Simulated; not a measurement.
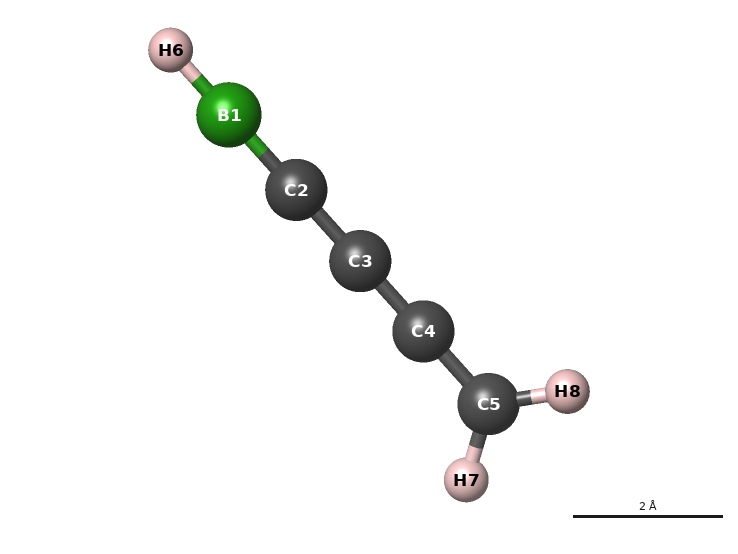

Computed geometry: PBE0-D4/def2-TZVP optimisation. No frequency run is at hand to confirm it as a minimum.

### Describe the coordination of atom 4.

C4 has 2 neighbours (C3 at 1.27, C5 at 1.31 Å); the arrangement is linear.

### Describe the coordination of atom 1.

B1 has 2 neighbours (C2 at 1.36, H6 at 1.17 Å); the arrangement is linear.

### What is the geometry at C2?

C2 has 2 neighbours (B1 at 1.36, C3 at 1.29 Å); the arrangement is linear.

### Describe the coordination of atom 5.

C5 has 3 neighbours (C4 at 1.31, H7 at 1.09, H8 at 1.09 Å); the arrangement is trigonal planar.

Timing: the PBE0-D4/def2-TZVP run behind this (8 atoms in its input) took 25 s of wall time on 2 threads of Arm Neoverse V1. The host was shared, and the program was a development build.
